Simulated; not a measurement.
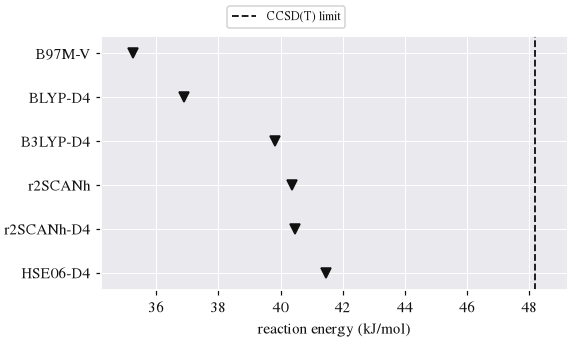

Electronic reaction energy of CH₄AlFS ([CH3][Al]([F])[SH]) + InNH₄S₂ ([NH2][In]([SH])[SH]) → CH₆AlNS ([CH3][Al]([NH2])[SH]) + InH₂S₂F ([F][In]([SH])[SH]) (SMILES in brackets) at several levels (functionals in def2-TZVPP unless a basis is named), isolated molecules at PBE0-D4 triple-zeta geometries, minima by their frequencies, no zero-point or thermal terms. The line is frozen-core CCSD(T) at the basis limit (MP2 extrapolated from triple and quadruple zeta, plus CCSD(T) less MP2 in a smaller set). No dispersion term is added to r2SCANh. Core potentials past Kr.

What do zero-point energy and temperature add?

Zero-point change −0.3 kJ/mol; at 298.15 K and 1 bar the CCSD(T) limit plus thermal terms gives an enthalpy of reaction of 47.8 and a free energy of 48.5 kJ/mol (harmonic PBE0-D4 modes, ideal gas).

Which level comes closest to the line (CCSD(T) limit), and which misses most?

Closest HSE06-D4 (41.5 kJ/mol), against 48.2 kJ/mol; farthest B97M-V (35.3 kJ/mol).

Known limits of this run: outer-core shells are correlated without core-valence functions, which makes the correlated values less sure; spin-orbit coupling is left out, and with In it can shift these values.
